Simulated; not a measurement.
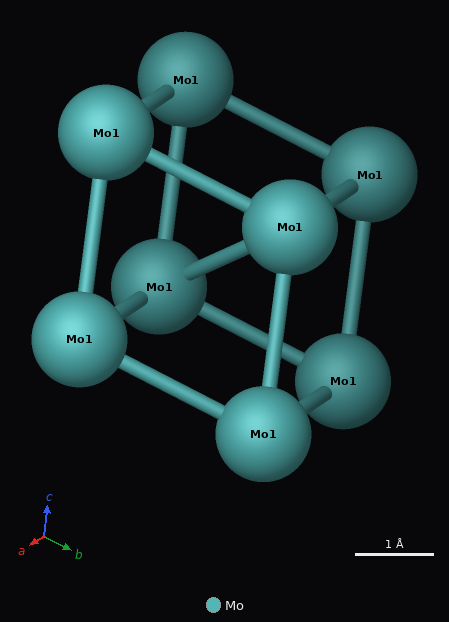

The input geometry (ball-and-stick view of the cell of the calculation, seen slightly off an axis; atoms are numbered from 1 in the order of the input).

**Run report: Mo, single-point calculation**

- system: Mo (Im-3m, 1 atom in the cell)
- method: DFT, LDA, all-electron PAW with datasets made for the crystal, scalar-relativistic, no spin polarisation

It belongs to a series of runs on one base structure; here: crystal datasets. Figures and captions count atoms from 1; the log counts them from 0 in places.

The input
```yaml
crystal:
  lattice:
    - [-1.5558264169, 1.5558264169, 1.5558264169]
    - [1.5558264169, -1.5558264169, 1.5558264169]
    - [1.5558264169, 1.5558264169, -1.5558264169]
  atoms:
    - { symbol: Mo, position: [0.0, 0.0, 0.0] }
kpoints:
  mp_grid: { grid: [23, 23, 23] }
scf:
  occupations: { method: fermi_dirac, width: 0.05 }
hamiltonian:
  xc: lda
  pseudopotentials: { kind: all_electron, datasets: crystal }
output:
  forces: true
  stress: true
  eigenvalues: true
```

Launch command:
```bash
dft run input.yaml --threads 1 --pin off --max-ram 3072MiB --backend cpu --events-out ev --progress --plain --runs-dir out
```

The program's output
```
hamiltonian.pseudopotentials.datasets: crystal makes datasets for this crystal and solves the spheres of its atoms anew in each pass: cutoff 320.0 eV, the density's 1280.0 eV; recipe f73fe2d3d9f4.33, for an error of 0.50 meV an atom under PBE, 0.5 meV for the cell; an energy difference from a run of another recipe may be off by several times the error for the cell, under r2SCAN by more, where some 0.1 meV an atom stays at smaller errors; Mo in spheres of 1.344 Å, 6 of its electrons in bands, 8 on its site; only band paths and densities of states list, in semicore columns, the levels of the semicore shells that are solved separately: 4s of Mo, 4p of Mo
Engine: dft, x86_64-unknown-linux-gnu
Pseudopotentials: kind: all_electron
Pseudopotential: Mo, paw, valence charge 14, recommended cutoff 320 eV (normal), crystal/all_electron/lda/scalar/gaussian/Mo, Koelling and Harmon's equation, gaussian nucleus
Functional definition: SPW92
  exchange = slater_x
  correlation = pw_c
Crystal: 1 atoms, lattice volume = 15.064 Å³
Basis set: ecut = 320 eV, 201 PW (Γ)
Bands: 7, of which v1, the nominal top of the filled ones, is band 3 counted from 1 (2 counted from 0)
Symmetry: 48 space group operations
Space group: Im-3m (ITA 229), of the structure as read, at distance tolerance 2.5e-5 Å
k-points: 364 of 12167
Non-local potential: Mo, projectors of the file, l = 0: 1, l = 1: 1, l = 2: 2
PAW form: soft (Blöchl's): semilocal exchange-correlation on the pseudo side does not see the compensation charge
PAW one-centre angular grid: Mo, 590 points (default); XC on its mesh's 1875 points in the sphere
Initial density: superposition of atomic densities (neutral atoms: chi_scale 0, normalization atom)
Initial wavefunctions: pseudopotential atomic-orbital guess
Functional: x = slater, c = lda
iter 1 solved again at ethr=4.26e-2 eV; its pass at ethr=1.00e-1 eV (dr2=2.56e0 eV) is discarded
SCF iter   1: F=—  HF=-110065.788991 eV  |F-HF|=—  |Δ(HF+E_count)|=         —  Δρ=1.34e-1  dr2=2.65e0  ethr=4.26e-2  ⟨swp⟩=2.2  Hψ=16097  notcnv=0
preconditioner: auto → none  [metal: Δε(μ)=0.008 eV  Ē_g=8.917 eV  σ=0.050 eV  W_gap=0.04  n_scr=0 (ndim 8)  ℏωp=23.4 eV  f_vac=0.000  D(μ)=0.50/eV (n_scr^D=0)]
iter 2 solved again at ethr=1.29e-3 eV; its pass at ethr=4.26e-2 eV (dr2=7.73e-2 eV) is discarded
SCF iter   2: F=—  HF=-110064.897011 eV  |F-HF|=—  |Δ(HF+E_count)|=   8.92e-1  Δρ=2.75e-2  dr2=7.42e-2  ethr=1.29e-3  ⟨swp⟩=3.0  Hψ=10754  notcnv=0  defer=117
SCF iter   3: F=—  HF=-110064.835058 eV  |F-HF|=—  |Δ(HF+E_count)|=   6.20e-2  Δρ=6.58e-3  dr2=1.60e-3  ethr=1.24e-3  ⟨swp⟩=2.6  Hψ=5305  notcnv=0  defer=62
SCF iter   4: F=—  HF=-110064.826061 eV  |F-HF|=—  |Δ(HF+E_count)|=   9.00e-3  Δρ=9.35e-4  dr2=8.29e-5  ethr=2.67e-5  ⟨swp⟩=3.0  Hψ=8616  notcnv=0  defer=2
SCF iter   5: F=—  HF=-110064.826532 eV  |F-HF|=—  |Δ(HF+E_count)|=   4.71e-4  Δρ=2.70e-4  dr2=7.23e-6  ethr=1.38e-6  ⟨swp⟩=3.0  Hψ=6980  notcnv=0
SCF iter   6: F=—  HF=-110064.826531 eV  |F-HF|=—  |Δ(HF+E_count)|=   9.04e-7  Δρ=2.83e-5  dr2=1.78e-8  ethr=1.21e-7  ⟨swp⟩=2.5  Hψ=4014  notcnv=0  defer=1
SCF iter   7: F=-110064.826531 eV  HF=-110064.826531 eV  |F-HF|=2.84e-9  |Δ(HF+E_count)|=   4.03e-8  Δρ=5.41e-6  dr2=4.44e-9  ethr=2.96e-10  ⟨swp⟩=3.3  Hψ=4882  notcnv=0  defer=1
SCF 1 converged in 7 iterations: F = -110064.826533 eV  dr2 = 4.44e-9
  Residual-converged pass: ⟨swp⟩=3.2  Hψ=4692  notcnv=0  max |occ|·‖R‖ = 3.7e-6 eV (tolerance 3.7e-6 eV)  dr2=4.76e-9  dr2_onsite=2.01e-9  max |Δocc| = 2.2e-10
  greatest PAW one-centre occupation: 0.431 electrons in one spin orbital (limit 2), on the Mo atom at site 0 (counted from 0), in its partial waves of l = 2
SCF converged after 7 iterations
Free energy (F): -110064.826533 eV
Harris-Foulkes:  -110064.826533 eV  (|F-HF|=2.84e-9)
Internal energy: -110064.822486 eV  (E = F + TS)
E sigma→0 (E₀):  -110064.824510 eV
Entropy (-TS):   -0.004048 eV (-4.048 meV/atom)
Past the cutoff: the bands carry plane waves up to 1.75 times it, of which those up to 1.5 times it add -0.000412 eV an atom, each by itself; the spheres take 0.000142 eV an atom off the energy for waves past 1.75 times it
By the cutoff:   a pressure is off by up to 0.007 GPa (1.2 times the spheres' own share and the shells' term, over an atom's volume, and 0.004 GPa: a bound that held against runs at twice the plane waves)
Past the cutoffs: a stress includes 0.0048 GPa for waves and charges beyond them, in addition to the slope of what the spheres take
In the spheres:  the bands' charges fall short by 3.3e-7 e at most (sound up to 1e-3), those of shells solved beside the bands by 5.0e-7 e (sound up to 5e-4)
Fermi energy:    24.183546 eV
--- Per-component energies (eV) ---
  E_band       = 126.880116
  E_kinetic    = 110.793049
  E_local      = -307.802793  (includes V_loc(G=0)·N_el)
  E_nonlocal   = 9.033178
  E_hartree    = 267.349614
  E_xc         = -113.660644
  E_vxc        = -116.319410  (∫ρ·V_xc dr)
  E_paw        = -111072.705014  (= ΣΔE_a)
  E_vpaw       = -2796.123767  (= ΣTr[D̂ρ^β])
  E_ewald      = -1650.428271
  E_smearing   = -0.004048  (= −TS)
  E_closure    = 2692.598395  (closes the sum)
  Σ components = -110064.826533   (vs F -110064.826533, Δ=0.00e0)
  The terms above E_closure are by the made datasets' own strengths, without shells solved beside the bands.
--- Forces (eV/Å), atoms counted from 1 ---
  atom   1  Mo    -0.00000000    -0.00000000     0.00000000
  max |Σ_I F_I| component: 1.15e-31 eV/Å
--- Stress (GPa, compression-positive) ---
        0.072349      -0.000000      -0.000000
        0.000000       0.072349      -0.000000
       -0.000000       0.000000       0.072349
  P = ⅓ Tr σ = 0.0723 GPa (0.723 kbar)
  It holds what live shells' own plane waves past their cutoff add
--- Band table (eV; the first three rows and the last of 364) ---
  k-point 0: bands = ["16.8143", "22.7326", "22.7326", "22.7326", "25.8739", "25.8739"]
  k-point 1: bands = ["16.9026", "22.6818", "22.7252", "22.8157", "25.7954", "25.8748"]
  k-point 2: bands = ["17.1591", "22.5367", "22.6951", "23.0627", "25.6004", "25.8796"]
  k-point 363: bands = ["18.4557", "18.4725", "28.2607", "28.2607", "28.3612", "33.3760"]
```

Summary

| quantity | value |
| --- | --- |
| outcome | converged |
| space group (tolerance 0.01 Å) | Im-3m (229) |
| electrons in bands (core shells apart) | 6 |
| free energy | −110064.8265 eV |
| Fermi energy | 24.184 eV |
| pressure | 0.07 GPa |
| largest force (length of the vector) | under 0.001 eV/Å |
| hardware | 1 thread of Intel Xeon (Granite Rapids), 128 GiB of memory available, shared host |
| wall time | 7 s |
| peak memory | 0.49 GiB |
